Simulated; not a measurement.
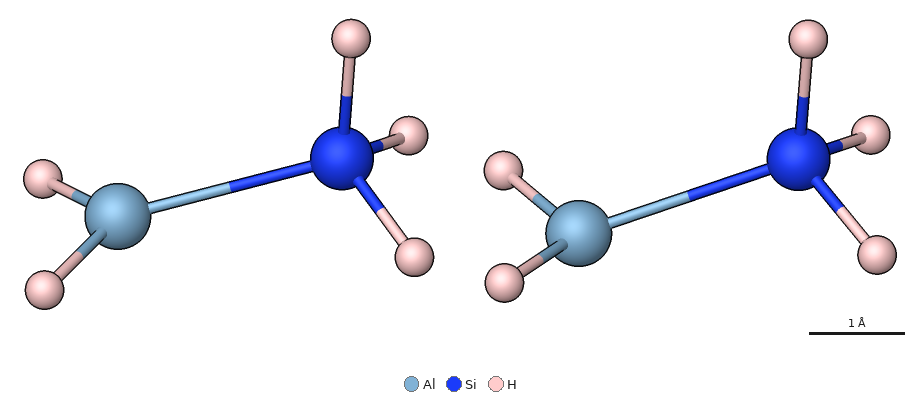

Two geometries of AlSiH5, drawn at one scale. One is the start of a relaxation, the other its converged end. Style: ball-and-stick. Shown from a free direction.

Computed with RKS PBE0-D4/def2-TZVP. Settings: force threshold 0.005 eV/Å; at most 200 steps.

Which one is relaxed?

Answer. The left one is the relaxed one. Over 5 geometry steps the energy falls by 3.44 kcal/mol. Largest force component: 0.83 eV/Å at the start, 0.0004 eV/Å at the end. The largest move after the best rigid fit is that of the Al atom, 0.20 Å. Largest moves by element: Al 0.20 Å, H 0.10 Å, Si 0.04 Å. Some distances before and after: Al–Si 2.473 → 2.457 Å, Al–H 1.599 → 1.589 Å, H–Si 1.500 → 1.491 Å. Among the angles between lasting bonds that change: Al–Si–H 114.3° → 109.6°, Si–Al–H 116.6° → 120.9°, Si–Al–H 116.2° → 120.2°. The run took roughly 16 core-seconds on a shared host.
